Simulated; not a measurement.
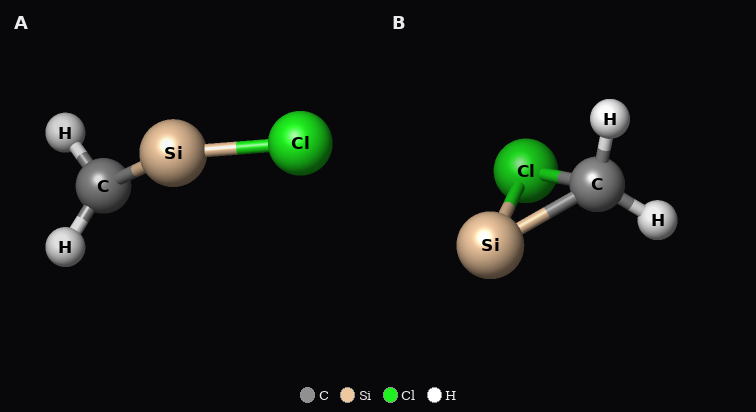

2 stationary structures of one formula. Charge +1, singlet. Geometries: PBE0-D4/def2-TZVP. Electronic energies: PBE0-D4/def2-TZVP, without zero-point energy. No frequency run is at hand to confirm each as a minimum.

### Which structure is the most stable?

B is lowest (Cs); A lies 0.692 eV above it (Cs).

Two timed runs behind this (PBE0-D4/def2-TZVP; inputs of 5 atoms) took 14 s of wall time each, on 2 threads of Arm Neoverse V1. The hosts were shared, and the program was a development build.
